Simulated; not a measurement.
Molecular dynamics of AlNH$_{4}$Cl$_{2}$ (part 1 of 3)

System: AlNH$_{4}$Cl$_{2}$.
Method: RKS PBE-D4/6-31G*.

It belongs to a series of runs on one base structure; here: dynamics from the highest image of the converged band. Figures and captions count atoms from 1; the log counts them from 0 in places.

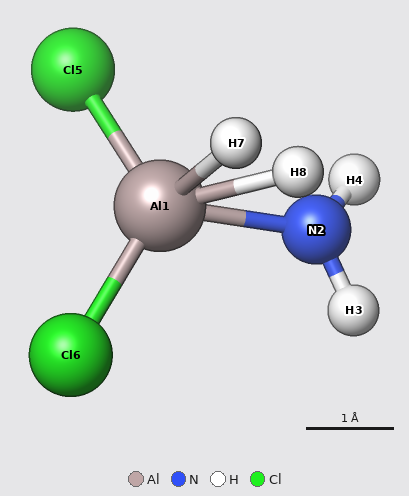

Fig. 1: The structure as given in the input (ball-and-stick view, seen at a tilt; atoms are numbered from 1 in the order of the input). Sticks mark near contacts.

## Input file
```yaml
crystal:
  periodic: [false, false, false]
  atoms:
    - { symbol: Al, position_ang: [-0.099129, 0.269384, 0.142494] }
    - { symbol: "N", position_ang: [-0.07658, 0.043769, 2.015269] }
    - { symbol: H, position_ang: [-0.848903, -0.410126, 2.511877] }
    - { symbol: H, position_ang: [0.805002, -0.112784, 2.513444] }
    - { symbol: Cl, position_ang: [1.78506, 0.214403, -0.813101] }
    - { symbol: Cl, position_ang: [-1.856444, -0.388013, -0.82982] }
    - { symbol: H, position_ang: [-0.375389, 1.966922, 0.713462] }
    - { symbol: H, position_ang: [-0.299617, 1.415345, 1.542776] }
basis:
  gaussian: { orbitals: "6-31G*" }
hamiltonian:
  xc: pbe
  dispersion: d4
md:
  timestep: 0.5
  n_steps: 200
  ensemble: nve
  temperature: 300.0
  initial_velocities: maxwell_boltzmann
  seed: 6651
```

Run on 1 thread of Arm Neoverse V1, 24 GiB of memory available, shared host.

Run as:
```bash
dft run input.yaml --threads 1 --pin off --max-ram 2048MiB --backend cpu --events-out ev --progress --plain --runs-dir out
```

## What the program printed
```
Engine: dft, aarch64-unknown-linux-gnu
Functional definition: PBE
  parameter kappa = 0.804
  parameter beta = 0.06672455060314922
  exchange = pbe_x(kappa = kappa, mu = beta*pi^2/3)
  correlation = pbe_c(beta = beta)
1022 factors; their error is unknown
mean field evaluation 1: about -33175.7324 eV, gradient 6.1e1 eV
mean field evaluation 2: about -33146.1962 eV, gradient 1.2e2 eV
mean field evaluation 4: about -33183.2626 eV, gradient 7.1e0 eV
mean field evaluation 8: about -33183.3708 eV, gradient 1.6e-1 eV
mean field evaluation 16: about -33183.3708 eV, gradient 3.4e-5 eV
mean field -33183.37082827 eV, -1219.4663854423 hartree, gradient 3.4e-5 eV, S^2 0.000000; 0 other end points of the search recorded, 0 dependent functions left out
the calculation of the forces begins
reference -33183.37086870 eV, -1219.4663869282 hartree; 29, 29 occupied and 51, 51 virtual orbitals, 1022 factors
md step     0: t =     0.00 fs  T =   300.0 K  F+E_penalty+E_count = -33183.55580844 eV  E_kin = 0.232668 eV  conserved = -33183.32314044 eV  (25 SCF iters)
these checks for a lower state are left out or cut short: starts, cluster_reference, orbital_swaps, neighbouring_geometries, increment
1022 factors; their error is unknown
mean field -33183.36384482 eV, -1219.4661288052 hartree, gradient 1.2e-5 eV, S^2 0.000000; 0 other end points of the search recorded, 0 dependent functions left out
the calculation of the forces begins
reference -33183.36388517 eV, -1219.4661302882 hartree; 29, 29 occupied and 51, 51 virtual orbitals, 1022 factors
md step     1: t =     0.50 fs  T =   291.3 K  F+E_penalty+E_count = -33183.54878451 eV  E_kin = 0.225892 eV  conserved = -33183.32289217 eV  (27 SCF iters)
[... from here on the SCF iterations and repeated set-up lines of each step are left out, up to the last step ...]
md step     2: t =     1.00 fs  T =   268.8 K  F+E_penalty+E_count = -33183.53093152 eV  E_kin = 0.208453 eV  conserved = -33183.32247884 eV  (27 SCF iters)
md step     3: t =     1.50 fs  T =   240.3 K  F+E_penalty+E_count = -33183.50843940 eV  E_kin = 0.186381 eV  conserved = -33183.32205808 eV  (27 SCF iters)
md step     4: t =     2.00 fs  T =   214.1 K  F+E_penalty+E_count = -33183.48780922 eV  E_kin = 0.166069 eV  conserved = -33183.32174010 eV  (28 SCF iters)
md step     5: t =     2.50 fs  T =   196.6 K  F+E_penalty+E_count = -33183.47403649 eV  E_kin = 0.152451 eV  conserved = -33183.32158524 eV  (28 SCF iters)
md step     6: t =     3.00 fs  T =   190.8 K  F+E_penalty+E_count = -33183.46957266 eV  E_kin = 0.147957 eV  conserved = -33183.32161543 eV  (28 SCF iters)
md step     7: t =     3.50 fs  T =   196.1 K  F+E_penalty+E_count = -33183.47393391 eV  E_kin = 0.152112 eV  conserved = -33183.32182150 eV  (28 SCF iters)
md step     8: t =     4.00 fs  T =   208.5 K  F+E_penalty+E_count = -33183.48386166 eV  E_kin = 0.161701 eV  conserved = -33183.32216041 eV  (28 SCF iters)
md step     9: t =     4.50 fs  T =   221.2 K  F+E_penalty+E_count = -33183.49407339 eV  E_kin = 0.171529 eV  conserved = -33183.32254422 eV  (28 SCF iters)
md step    10: t =     5.00 fs  T =   226.8 K  F+E_penalty+E_count = -33183.49872982 eV  E_kin = 0.175893 eV  conserved = -33183.32283677 eV  (28 SCF iters)
md step    11: t =     5.50 fs  T =   220.1 K  F+E_penalty+E_count = -33183.49360597 eV  E_kin = 0.170725 eV  conserved = -33183.32288122 eV  (29 SCF iters)
md step    12: t =     6.00 fs  T =   201.0 K  F+E_penalty+E_count = -33183.47845546 eV  E_kin = 0.155872 eV  conserved = -33183.32258374 eV  (29 SCF iters)
md step    13: t =     6.50 fs  T =   175.7 K  F+E_penalty+E_count = -33183.45827577 eV  E_kin = 0.136252 eV  conserved = -33183.32202394 eV  (29 SCF iters)
md step    14: t =     7.00 fs  T =   155.2 K  F+E_penalty+E_count = -33183.44188399 eV  E_kin = 0.120394 eV  conserved = -33183.32148965 eV  (27 SCF iters)
md step    15: t =     7.50 fs  T =   149.8 K  F+E_penalty+E_count = -33183.43749258 eV  E_kin = 0.116174 eV  conserved = -33183.32131817 eV  (28 SCF iters)
md step    16: t =     8.00 fs  T =   162.6 K  F+E_penalty+E_count = -33183.44771487 eV  E_kin = 0.126086 eV  conserved = -33183.32162841 eV  (29 SCF iters)
md step    17: t =     8.50 fs  T =   187.8 K  F+E_penalty+E_count = -33183.46783156 eV  E_kin = 0.145617 eV  conserved = -33183.32221474 eV  (26 SCF iters)
md step    18: t =     9.00 fs  T =   214.1 K  F+E_penalty+E_count = -33183.48877965 eV  E_kin = 0.166047 eV  conserved = -33183.32273221 eV  (28 SCF iters)
md step    19: t =     9.50 fs  T =   231.3 K  F+E_penalty+E_count = -33183.50231480 eV  E_kin = 0.179367 eV  conserved = -33183.32294796 eV  (27 SCF iters)
md step    20: t =    10.00 fs  T =   234.5 K  F+E_penalty+E_count = -33183.50466949 eV  E_kin = 0.181834 eV  conserved = -33183.32283586 eV  (28 SCF iters)
md step    21: t =    10.50 fs  T =   225.2 K  F+E_penalty+E_count = -33183.49717415 eV  E_kin = 0.174667 eV  conserved = -33183.32250688 eV  (27 SCF iters)
md step    22: t =    11.00 fs  T =   209.6 K  F+E_penalty+E_count = -33183.48470079 eV  E_kin = 0.162595 eV  conserved = -33183.32210569 eV  (28 SCF iters)
md step    23: t =    11.50 fs  T =   195.6 K  F+E_penalty+E_count = -33183.47345105 eV  E_kin = 0.151702 eV  conserved = -33183.32174879 eV  (27 SCF iters)
md step    24: t =    12.00 fs  T =   190.3 K  F+E_penalty+E_count = -33183.46907332 eV  E_kin = 0.147563 eV  conserved = -33183.32151028 eV  (27 SCF iters)
md step    25: t =    12.50 fs  T =   198.5 K  F+E_penalty+E_count = -33183.47540852 eV  E_kin = 0.153978 eV  conserved = -33183.32143033 eV  (27 SCF iters)
md step    26: t =    13.00 fs  T =   222.1 K  F+E_penalty+E_count = -33183.49380987 eV  E_kin = 0.172288 eV  conserved = -33183.32152233 eV  (27 SCF iters)
md step    27: t =    13.50 fs  T =   259.4 K  F+E_penalty+E_count = -33183.52294210 eV  E_kin = 0.201170 eV  conserved = -33183.32177183 eV  (28 SCF iters)
md step    28: t =    14.00 fs  T =   305.5 K  F+E_penalty+E_count = -33183.55906856 eV  E_kin = 0.236939 eV  conserved = -33183.32212967 eV  (27 SCF iters)
md step    29: t =    14.50 fs  T =   353.9 K  F+E_penalty+E_count = -33183.59693658 eV  E_kin = 0.274436 eV  conserved = -33183.32250092 eV  (27 SCF iters)
md step    30: t =    15.00 fs  T =   397.9 K  F+E_penalty+E_count = -33183.63136499 eV  E_kin = 0.308611 eV  conserved = -33183.32275425 eV  (27 SCF iters, 3 dispersion substeps)
md step    31: t =    15.50 fs  T =   433.9 K  F+E_penalty+E_count = -33183.65932163 eV  E_kin = 0.336549 eV  conserved = -33183.32277293 eV  (28 SCF iters, 3 dispersion substeps)
md step    32: t =    16.00 fs  T =   463.0 K  F+E_penalty+E_count = -33183.68165349 eV  E_kin = 0.359108 eV  conserved = -33183.32254536 eV  (28 SCF iters, 3 dispersion substeps)
md step    33: t =    16.50 fs  T =   491.1 K  F+E_penalty+E_count = -33183.70311121 eV  E_kin = 0.380886 eV  conserved = -33183.32222517 eV  (28 SCF iters, 3 dispersion substeps)
md step    34: t =    17.00 fs  T =   525.9 K  F+E_penalty+E_count = -33183.72989736 eV  E_kin = 0.407852 eV  conserved = -33183.32204567 eV  (27 SCF iters, 3 dispersion substeps)
md step    35: t =    17.50 fs  T =   572.5 K  F+E_penalty+E_count = -33183.76608658 eV  E_kin = 0.443979 eV  conserved = -33183.32210745 eV  (27 SCF iters, 3 dispersion substeps)
md step    36: t =    18.00 fs  T =   631.3 K  F+E_penalty+E_count = -33183.81193377 eV  E_kin = 0.489644 eV  conserved = -33183.32228952 eV  (26 SCF iters, 3 dispersion substeps)
md step    37: t =    18.50 fs  T =   699.9 K  F+E_penalty+E_count = -33183.86529719 eV  E_kin = 0.542843 eV  conserved = -33183.32245392 eV  (28 SCF iters, 3 dispersion substeps)
md step    38: t =    19.00 fs  T =   774.7 K  F+E_penalty+E_count = -33183.92347719 eV  E_kin = 0.600804 eV  conserved = -33183.32267280 eV  (28 SCF iters, 3 dispersion substeps)
md step    39: t =    19.50 fs  T =   850.2 K  F+E_penalty+E_count = -33183.98249166 eV  E_kin = 0.659388 eV  conserved = -33183.32310402 eV  (26 SCF iters, 3 dispersion substeps)
md step    40: t =    20.00 fs  T =   917.6 K  F+E_penalty+E_count = -33184.03534493 eV  E_kin = 0.711662 eV  conserved = -33183.32368327 eV  (27 SCF iters, 3 dispersion substeps)
md step    41: t =    20.50 fs  T =   965.9 K  F+E_penalty+E_count = -33184.07322774 eV  E_kin = 0.749123 eV  conserved = -33183.32410441 eV  (28 SCF iters, 3 dispersion substeps)
md step    42: t =    21.00 fs  T =   987.4 K  F+E_penalty+E_count = -33184.08987167 eV  E_kin = 0.765760 eV  conserved = -33183.32411193 eV  (28 SCF iters, 3 dispersion substeps)
md step    43: t =    21.50 fs  T =   981.8 K  F+E_penalty+E_count = -33184.08518835 eV  E_kin = 0.761483 eV  conserved = -33183.32370524 eV  (28 SCF iters, 3 dispersion substeps)
md step    44: t =    22.00 fs  T =   957.0 K  F+E_penalty+E_count = -33184.06531820 eV  E_kin = 0.742232 eV  conserved = -33183.32308648 eV  (28 SCF iters, 3 dispersion substeps)
md step    45: t =    22.50 fs  T =   924.8 K  F+E_penalty+E_count = -33184.03970463 eV  E_kin = 0.717210 eV  conserved = -33183.32249490 eV  (29 SCF iters, 3 dispersion substeps)
md step    46: t =    23.00 fs  T =   896.6 K  F+E_penalty+E_count = -33184.01748947 eV  E_kin = 0.695392 eV  conserved = -33183.32209739 eV  (29 SCF iters, 3 dispersion substeps)
md step    47: t =    23.50 fs  T =   880.6 K  F+E_penalty+E_count = -33184.00490922 eV  E_kin = 0.682950 eV  conserved = -33183.32195921 eV  (29 SCF iters, 3 dispersion substeps)
md step    48: t =    24.00 fs  T =   879.6 K  F+E_penalty+E_count = -33184.00423908 eV  E_kin = 0.682185 eV  conserved = -33183.32205434 eV  (29 SCF iters, 3 dispersion substeps)
md step    49: t =    24.50 fs  T =   892.1 K  F+E_penalty+E_count = -33184.01416233 eV  E_kin = 0.691871 eV  conserved = -33183.32229116 eV  (29 SCF iters, 3 dispersion substeps)
md step    50: t =    25.00 fs  T =   913.7 K  F+E_penalty+E_count = -33184.03116221 eV  E_kin = 0.708608 eV  conserved = -33183.32255454 eV  (29 SCF iters, 3 dispersion substeps)
md step    51: t =    25.50 fs  T =   939.4 K  F+E_penalty+E_count = -33184.05129119 eV  E_kin = 0.728531 eV  conserved = -33183.32276060 eV  (29 SCF iters, 3 dispersion substeps)
md step    52: t =    26.00 fs  T =   965.1 K  F+E_penalty+E_count = -33184.07142643 eV  E_kin = 0.748510 eV  conserved = -33183.32291623 eV  (28 SCF iters, 3 dispersion substeps)
md step    53: t =    26.50 fs  T =   987.8 K  F+E_penalty+E_count = -33184.08920689 eV  E_kin = 0.766099 eV  conserved = -33183.32310799 eV  (27 SCF iters, 3 dispersion substeps)
md step    54: t =    27.00 fs  T =  1003.8 K  F+E_penalty+E_count = -33184.10190729 eV  E_kin = 0.778533 eV  conserved = -33183.32337439 eV  (27 SCF iters, 3 dispersion substeps)
md step    55: t =    27.50 fs  T =  1009.0 K  F+E_penalty+E_count = -33184.10610489 eV  E_kin = 0.782549 eV  conserved = -33183.32355590 eV  (26 SCF iters, 3 dispersion substeps)
md step    56: t =    28.00 fs  T =  1001.5 K  F+E_penalty+E_count = -33184.10010852 eV  E_kin = 0.776754 eV  conserved = -33183.32335431 eV  (27 SCF iters, 3 dispersion substeps)
md step    57: t =    28.50 fs  T =   986.8 K  F+E_penalty+E_count = -33184.08801185 eV  E_kin = 0.765318 eV  conserved = -33183.32269357 eV  (27 SCF iters, 3 dispersion substeps)
md step    58: t =    29.00 fs  T =   977.7 K  F+E_penalty+E_count = -33184.08025964 eV  E_kin = 0.758247 eV  conserved = -33183.32201217 eV  (28 SCF iters, 3 dispersion substeps)
md step    59: t =    29.50 fs  T =   986.5 K  F+E_penalty+E_count = -33184.08701570 eV  E_kin = 0.765058 eV  conserved = -33183.32195760 eV  (27 SCF iters, 3 dispersion substeps)
md step    60: t =    30.00 fs  T =  1013.8 K  F+E_penalty+E_count = -33184.10893976 eV  E_kin = 0.786266 eV  conserved = -33183.32267336 eV  (27 SCF iters, 3 dispersion substeps)
md step    61: t =    30.50 fs  T =  1046.4 K  F+E_penalty+E_count = -33184.13519227 eV  E_kin = 0.811583 eV  conserved = -33183.32360965 eV  (27 SCF iters, 3 dispersion substeps)
md step    62: t =    31.00 fs  T =  1066.6 K  F+E_penalty+E_count = -33184.15128386 eV  E_kin = 0.827177 eV  conserved = -33183.32410714 eV  (27 SCF iters, 3 dispersion substeps)
md step    63: t =    31.50 fs  T =  1063.6 K  F+E_penalty+E_count = -33184.14881248 eV  E_kin = 0.824863 eV  conserved = -33183.32394953 eV  (29 SCF iters, 3 dispersion substeps)
md step    64: t =    32.00 fs  T =  1039.0 K  F+E_penalty+E_count = -33184.12913961 eV  E_kin = 0.805790 eV  conserved = -33183.32334949 eV  (29 SCF iters, 3 dispersion substeps)
md step    65: t =    32.50 fs  T =  1003.1 K  F+E_penalty+E_count = -33184.10064953 eV  E_kin = 0.778000 eV  conserved = -33183.32264951 eV  (28 SCF iters, 3 dispersion substeps)
md step    66: t =    33.00 fs  T =   969.1 K  F+E_penalty+E_count = -33184.07369254 eV  E_kin = 0.751586 eV  conserved = -33183.32210657 eV  (29 SCF iters, 3 dispersion substeps)
md step    67: t =    33.50 fs  T =   947.3 K  F+E_penalty+E_count = -33184.05654095 eV  E_kin = 0.734705 eV  conserved = -33183.32183548 eV  (29 SCF iters, 3 dispersion substeps)
md step    68: t =    34.00 fs  T =   943.3 K  F+E_penalty+E_count = -33184.05343126 eV  E_kin = 0.731597 eV  conserved = -33183.32183448 eV  (29 SCF iters, 3 dispersion substeps)
md step    69: t =    34.50 fs  T =   957.2 K  F+E_penalty+E_count = -33184.06442384 eV  E_kin = 0.742389 eV  conserved = -33183.32203489 eV  (28 SCF iters, 3 dispersion substeps)
md step    70: t =    35.00 fs  T =   985.2 K  F+E_penalty+E_count = -33184.08639139 eV  E_kin = 0.764045 eV  conserved = -33183.32234635 eV  (29 SCF iters, 3 dispersion substeps)
md step    71: t =    35.50 fs  T =  1020.8 K  F+E_penalty+E_count = -33184.11439713 eV  E_kin = 0.791692 eV  conserved = -33183.32270537 eV  (27 SCF iters, 3 dispersion substeps)
md step    72: t =    36.00 fs  T =  1056.8 K  F+E_penalty+E_count = -33184.14272686 eV  E_kin = 0.819626 eV  conserved = -33183.32310117 eV  (28 SCF iters, 3 dispersion substeps)
md step    73: t =    36.50 fs  T =  1085.3 K  F+E_penalty+E_count = -33184.16522542 eV  E_kin = 0.841695 eV  conserved = -33183.32353036 eV  (28 SCF iters, 3 dispersion substeps)
md step    74: t =    37.00 fs  T =  1098.3 K  F+E_penalty+E_count = -33184.17566464 eV  E_kin = 0.851801 eV  conserved = -33183.32386357 eV  (26 SCF iters, 3 dispersion substeps)
md step    75: t =    37.50 fs  T =  1091.0 K  F+E_penalty+E_count = -33184.16994846 eV  E_kin = 0.846172 eV  conserved = -33183.32377691 eV  (27 SCF iters, 3 dispersion substeps)
md step    76: t =    38.00 fs  T =  1067.3 K  F+E_penalty+E_count = -33184.15076411 eV  E_kin = 0.827760 eV  conserved = -33183.32300382 eV  (27 SCF iters, 3 dispersion substeps)
md step    77: t =    38.50 fs  T =  1043.0 K  F+E_penalty+E_count = -33184.13076809 eV  E_kin = 0.808922 eV  conserved = -33183.32184582 eV  (27 SCF iters, 3 dispersion substeps)
md step    78: t =    39.00 fs  T =  1039.5 K  F+E_penalty+E_count = -33184.12745109 eV  E_kin = 0.806224 eV  conserved = -33183.32122755 eV  (27 SCF iters, 3 dispersion substeps)
md step    79: t =    39.50 fs  T =  1067.5 K  F+E_penalty+E_count = -33184.14974175 eV  E_kin = 0.827934 eV  conserved = -33183.32180819 eV  (27 SCF iters, 3 dispersion substeps)
md step    80: t =    40.00 fs  T =  1116.2 K  F+E_penalty+E_count = -33184.18885151 eV  E_kin = 0.865691 eV  conserved = -33183.32316025 eV  (27 SCF iters, 3 dispersion substeps)
md step    81: t =    40.50 fs  T =  1160.6 K  F+E_penalty+E_count = -33184.22432783 eV  E_kin = 0.900083 eV  conserved = -33183.32424493 eV  (27 SCF iters, 3 dispersion substeps)
md step    82: t =    41.00 fs  T =  1179.2 K  F+E_penalty+E_count = -33184.23899849 eV  E_kin = 0.914545 eV  conserved = -33183.32445330 eV  (27 SCF iters, 3 dispersion substeps)
md step    83: t =    41.50 fs  T =  1166.3 K  F+E_penalty+E_count = -33184.22842198 eV  E_kin = 0.904524 eV  conserved = -33183.32389818 eV  (27 SCF iters, 3 dispersion substeps)
md step    84: t =    42.00 fs  T =  1130.7 K  F+E_penalty+E_count = -33184.19995817 eV  E_kin = 0.876935 eV  conserved = -33183.32302267 eV  (28 SCF iters, 3 dispersion substeps)
md step    85: t =    42.50 fs  T =  1088.6 K  F+E_penalty+E_count = -33184.16645981 eV  E_kin = 0.844247 eV  conserved = -33183.32221242 eV  (28 SCF iters, 3 dispersion substeps)
md step    86: t =    43.00 fs  T =  1055.6 K  F+E_penalty+E_count = -33184.14032817 eV  E_kin = 0.818661 eV  conserved = -33183.32166698 eV  (28 SCF iters, 3 dispersion substeps)
md step    87: t =    43.50 fs  T =  1042.8 K  F+E_penalty+E_count = -33184.13017653 eV  E_kin = 0.808742 eV  conserved = -33183.32143461 eV  (28 SCF iters, 3 dispersion substeps)
md step    88: t =    44.00 fs  T =  1055.2 K  F+E_penalty+E_count = -33184.13982278 eV  E_kin = 0.818338 eV  conserved = -33183.32148518 eV  (28 SCF iters, 3 dispersion substeps)
md step    89: t =    44.50 fs  T =  1091.9 K  F+E_penalty+E_count = -33184.16858398 eV  E_kin = 0.846811 eV  conserved = -33183.32177278 eV  (28 SCF iters, 3 dispersion substeps)
```

Timing: the PBE-D4/6-31G* dynamics run behind this (8 atoms in its input) needed 9.7 min (wall time) on one thread of Arm Neoverse V1. The machine was shared, and the program was a development build.
